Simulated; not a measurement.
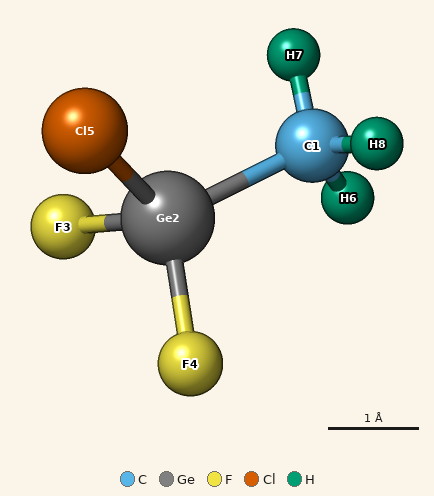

The structure as given in the input (ball-and-stick view, seen at a tilt; atoms are numbered from 1 in the order of the input). Sticks mark near contacts.

**CH$_{3}$ClF$_{2}$Ge: one change and its effect**

System: CH$_{3}$ClF$_{2}$Ge, SMILES [CH3][Ge]([F])([F])[Cl].
Method of the first run: RKS PBE0-D4/def2-TZVPP.

The geometry comes from this level: PBE0-D4/def2-TZVP. Text and figures count atoms from 1; the logs count them from 0 in places.

## Input, the first run
```yaml
crystal:
  periodic: [false, false, false]
  atoms:
    - {symbol: C, position_ang: [-0.896475, -0.291987, 0.532497]}
    - {symbol: Ge, position_ang: [0.702512, 0.159053, -0.421764]}
    - {symbol: F, position_ang: [2.080762, -0.608726, 0.261137]}
    - {symbol: F, position_ang: [0.652282, -0.415555, -2.041248]}
    - {symbol: Cl, position_ang: [1.136682, 2.231936, -0.517523]}
    - {symbol: H, position_ang: [-1.027603, -1.373635, 0.509478]}
    - {symbol: H, position_ang: [-0.807930, 0.047991, 1.563751]}
    - {symbol: H, position_ang: [-1.748129, 0.194025, 0.057769]}
basis:
  gaussian: {orbitals: def2-TZVPP}
hamiltonian: {xc: pbe0, dispersion: d4}
output: {orbitals: {seedname: orbitals}}
```

Hardware: 4 CPU threads, shared host.

## Output (the first run)
```
Functional definition: PBE0
  parameter a = 0.25
  parameter kappa = 0.804
  parameter beta = 0.06672455060314922
  exchange = (1 - a)*pbe_x(kappa = kappa, mu = beta*pi^2/3) + a*exact_x
  correlation = pbe_c(beta = beta)
1395 factors; their error is unknown
mean field evaluation 1: about -75542.3636 eV, gradient 6.6e1 eV
mean field evaluation 2: about -75536.5046 eV, gradient 9.2e1 eV
mean field evaluation 4: about -75549.7181 eV, gradient 3.1e0 eV
mean field evaluation 8: about -75550.0534 eV, gradient 5.4e-2 eV
mean field -75550.05341924 eV, -2776.4132534917 hartree, gradient 5.1e-5 eV, S^2 0.000000; 0 other end points of the search recorded, 0 dependent functions left out
reference -75550.05344477 eV, -2776.4132544298 hartree; 38, 38 occupied and 187, 187 virtual orbitals, 1395 factors
Total energy: -75550.20485237 eV, -2776.4188185565 hartree
```

The input of the second run differs as follows (lines with − go, lines with + come):
```diff
-  gaussian: {orbitals: def2-TZVPP}
+  gaussian: {orbitals: def2-SVP}
```

How does the second run compare with the first run?

The total energy of the second run is 453.0 kcal/mol higher, which measures the change of settings and not a stability. The HOMO goes from −9.63 to −9.50 eV. The LUMO goes from −0.40 to −0.13 eV. The basis functions go from 225 to 107.

## Output (the second run)
```
Functional definition: PBE0
  parameter a = 0.25
  parameter kappa = 0.804
  parameter beta = 0.06672455060314922
  exchange = (1 - a)*pbe_x(kappa = kappa, mu = beta*pi^2/3) + a*exact_x
  correlation = pbe_c(beta = beta)
1027 factors; integrals over basis functions are off by at most 1.3e-3 eV
mean field evaluation 1: about -75524.1764 eV, gradient 5.7e1 eV
mean field evaluation 2: about -75519.6630 eV, gradient 7.9e1 eV
mean field evaluation 4: about -75530.3101 eV, gradient 2.1e0 eV
mean field evaluation 8: about -75530.4100 eV, gradient 2.4e-1 eV
mean field evaluation 16: about -75530.4101 eV, gradient 1.0e-5 eV
mean field -75530.41014838 eV, -2775.6913766023 hartree, gradient 1.6e-5 eV, S^2 0.000000; 0 other end points of the search recorded, 0 dependent functions left out
reference -75530.41017228 eV, -2775.6913774804 hartree; 38, 38 occupied and 69, 69 virtual orbitals, 1027 factors
Total energy: -75530.56157988 eV, -2775.6969416071 hartree
```

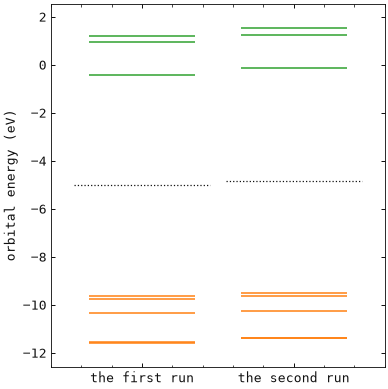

The five highest filled and three lowest empty orbital energies of the two runs; the dotted lines part filled from empty levels. The HOMO–LUMO gap is 9.23 eV in the first run and 9.37 eV in the second run.

## The two runs side by side

```csv
quantity,the first run,the second run
outcome,converged,converged
total energy (hartree),−2776.418819,−2775.696942
HOMO (eV),−9.63,−9.50
LUMO (eV),−0.40,−0.13
basis functions,225,107
wall time (shared host),7.5 s,1.3 s
```
